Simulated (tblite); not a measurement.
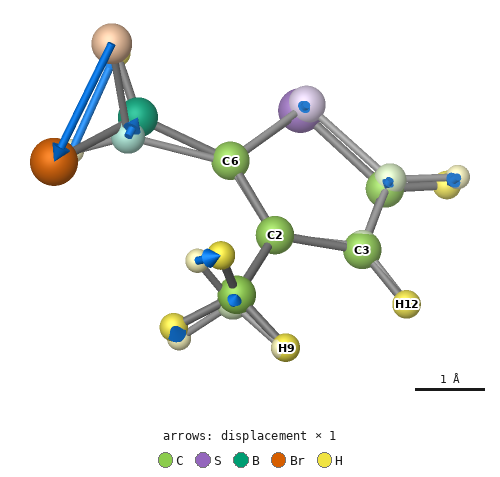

This is a relaxation of C5H6BBrS. The starting structure is drawn faded, the final one solid; blue arrows show the displacements, at their true length. The two geometries are superimposed by the best rigid fit.

Style: ball-and-stick. Shown at a tilt.

All numbers below come from tblite 0.8.0, GFN2-xTB geometry optimisation, gas phase. 

Question: Describe the change and its energy.

Answer: Over 104 geometry steps the energy falls by 22.4 kcal/mol. The Br atom moves most after the best rigid fit: 1.96 Å. Largest moves by element: Br 1.96 Å, H 1.58 Å, B 0.36 Å, C 0.24 Å, S 0.20 Å. Near-neighbour distances that change, for instance: B–Br 2.002 → 1.874 Å, B–C 1.573 → 1.515 Å, C–S 1.657 → 1.705 Å, C–C 1.367 → 1.409 Å. Among the angles between lasting bonds that change: S–C–B 129.6° → 117.0°, C–C–B 125.1° → 133.3°, S–C–H 126.8° → 119.8°. Among other motions, torsion angles change about B–C by about 90°.

Cost: the GFN2-xTB geometry optimisation behind this (14 atoms in its input) took 0.54 s of wall time on one thread of AMD EPYC 9B45, with a peak memory of 0.18 GiB. The host was shared, so the time is rough.
